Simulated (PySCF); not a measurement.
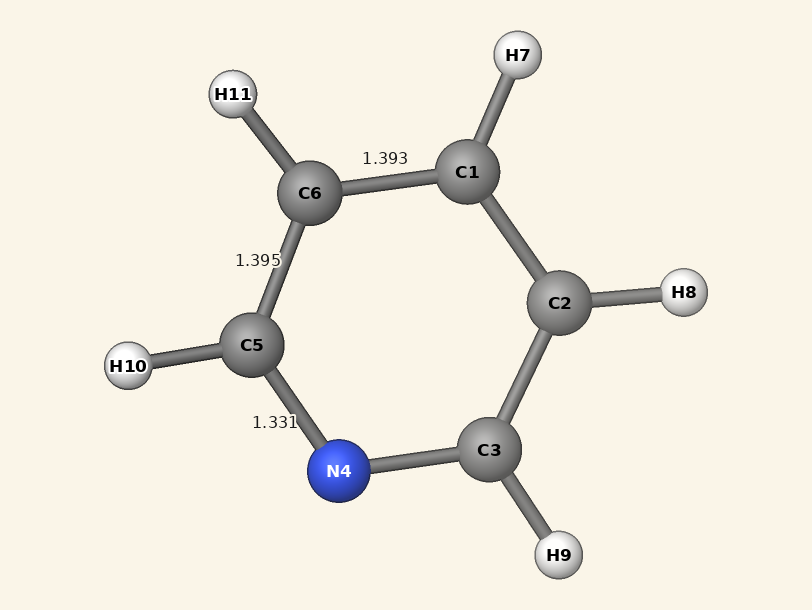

Bond lengths are marked in Å; every bond is drawn as one stick. The computed structure is the end point of a PBE0-D3(BJ)/def2-SVP optimisation. No frequency run is at hand to confirm it as a minimum.

Q: Assign a bond order to each marked bond.

A: C1–C6 aromatic; N4–C5 aromatic; C5–C6 aromatic.

Q: Write the SMILES.

A: c1ccncc1

The PBE0-D3(BJ)/def2-SVP geometry optimisation behind this (11 atoms in its input) took 36 s on one thread (processor not recorded).
